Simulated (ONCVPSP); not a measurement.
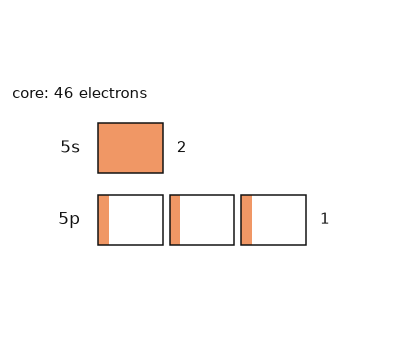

**Figure 1.** The valence shells of the reference configuration: a box for each of the 2l + 1 orbitals, shaded by the share of the shell that is filled, with the electron count at the right.

Pseudopotential generation for Sb

- system: antimony (Sb, Z = 51), core [Kr] 4d10, reference valence 5s2 5p1 (an ion of charge +2), valence charge 5.
- method: ONCV potential, PBE, non-relativistic, made with ONCVPSP 4.0.1

**Input**
```
# ATOM AND REFERENCE CONFIGURATION
# atsym  z   nc   nv     iexc    psfile
  Sb 51.00    9    2        4      upf
#
#   n    l    f
    1    0    2.00
    2    0    2.00
    2    1    6.00
    3    0    2.00
    3    1    6.00
    3    2   10.00
    4    0    2.00
    4    1    6.00
    4    2   10.00
    5    0    2.00
    5    1    1.00
#
# PSEUDOPOTENTIAL AND OPTIMIZATION
# lmax
    1
#
#   l,   rc,      ep,       ncon, nbas, qcut
    0    1.55    0.00    3    7    5.40
    1    1.70    0.00    4    9    4.70
#
# LOCAL POTENTIAL
# lloc, lpopt,  rc(5),   dvloc0
    4    5    1.30    6.00
#
# VANDERBILT-KLEINMAN-BYLANDER PROJECTORs
# l, nproj, debl
    0    1    3.50
    1    2    0.50
#
# MODEL CORE CHARGE
# icmod, fcfact, rcfact
    2    0.55    0.65
#
# LOG DERIVATIVE ANALYSIS
# epsh1, epsh2, depsh
   -3.00    5.00    0.02
#
# OUTPUT GRID
# rlmax, drl
    6.00    0.01
#
# TEST CONFIGURATIONS
# ncnf
    4
# nvcnf
#   n    l    f
    2
    5    0    2.00
    5    1    3.00
#
    2
    5    0    2.00
    5    1    2.00
#
    2
    5    0    2.00
    5    1    0.00
#
    2
    5    0    2.00
    5    1    2.50
#
```

The log's header says scalar-relativistic, as this program prints it for non-relativistic runs too.

Command:
```bash
oncvpspnr.x < Sb.dat > Sb.out
```

**The program's output (extracts)**
```
ONCVPSP  (Optimized Norm-Conservinng Vanderbilt PSeudopotential)
scalar-relativistic version 4.0.1

#   n    l    f        energy (Ha)
    1    0    2.00    -1.0726863E+03
    2    0    2.00    -1.5998728E+02
    2    1    6.00    -1.4994213E+02
    3    0    2.00    -3.1816303E+01
    3    1    6.00    -2.7646522E+01
    3    2   10.00    -1.9908392E+01
    4    0    2.00    -5.7369644E+00
    4    1    6.00    -4.3257338E+00
    4    2   10.00    -1.9646728E+00
    5    0    2.00    -1.0356729E+00
    5    1    1.00    -7.3615901E-01

Reference configufation results
  iterations    22
  all-electron total energy (Ha)   -6.31449688D+03

Begin loop to  construct optimized pseudo wave functions
and semi-local pseudopoentials for all angular momenta

Calculating optimized projector #   1

 for l=   0

    Fraction of norm inside rc  0.177653
    Optimizing pswf for qcut=   5.40 a_B^-1,  ecut=  14.60 Ha
    Residual kinetic energy error=  1.44D-04 Ha
 ERROR pspot:  first pseudo wave function has node,          program will stop
 ERROR pspot: try changing psp parameters for this l
```

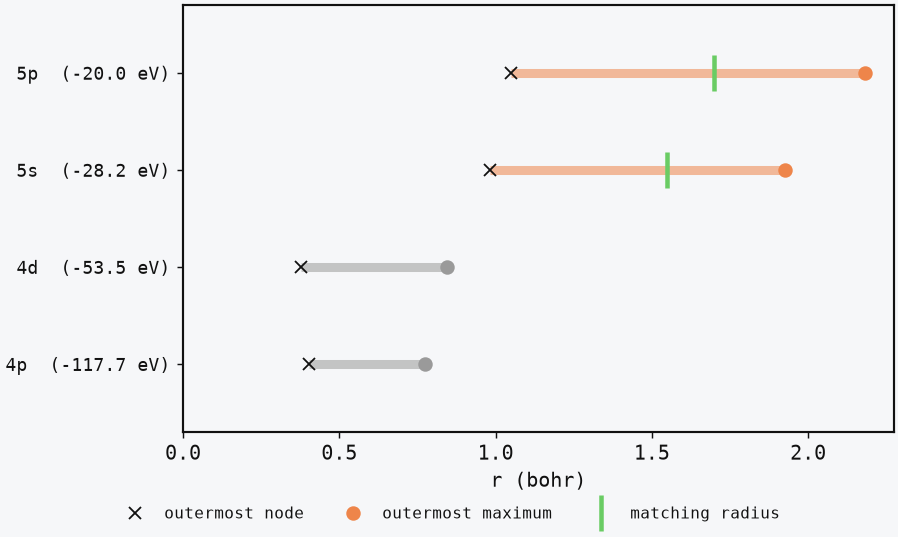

**Figure 2.** Outer shells of the all-electron reference atom: each bar runs from the outermost node (or the nucleus) to the outermost maximum of u(r); the tick is the radius chosen for the pseudo-wave. Shells without a tick have no pseudo-wave of their own. Levels, nodes and maxima are from ld1.x, non-relativistic.

- Radii against the shells: 5s: 1.55 bohr, between node and maximum; 5p: 1.70 bohr, between node and maximum.

**Outcome**

```tsv
quantity	value
outcome	ended with an error
hardware	1 CPU thread, shared host
```

**Diagnosis**

The generator stopped with the message “ERROR pspot: first pseudo wave function has node, program will stop”. In words: the optimised pseudo-wave of the first projector has a node, so the radial equation cannot be inverted for a potential. It was at work on the s channel when it stopped.

The ONCVPSP run behind this lasted 0.18 s of wall time on one thread (processor not recorded).
